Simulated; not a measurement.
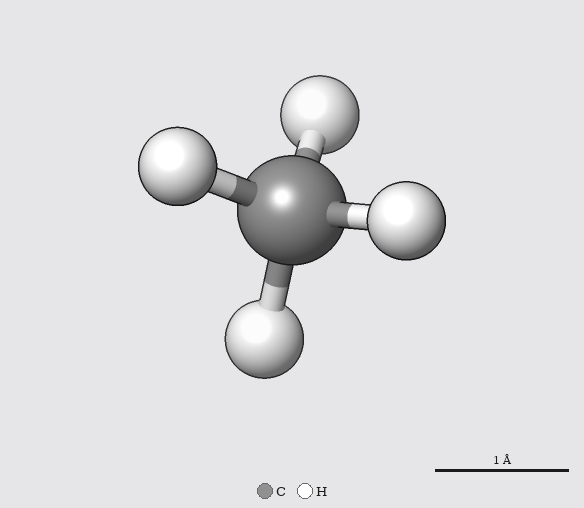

Source: calculation with the program.

A ball-and-stick model of a molecule. Every bond is drawn as one stick, whatever its order.

**What is the molecular formula?**

CH4, 5 atoms: 1 carbon and 4 hydrogen.

**How many atoms are distinct by symmetry?**

2: 1 C, 4 H.

**How many bonds of each kind are drawn?**

4 C–H. Sticks follow a distance rule.

**Give the symmetry (Schoenflies symbol).**

Td.

Run time: the PBE0-D4/def2-TZVP relaxation behind this (5 atoms in its input) took 0.8 s of wall time on 4 threads of Arm Neoverse V1. The host was shared, so the time is rough. The program was a development build.
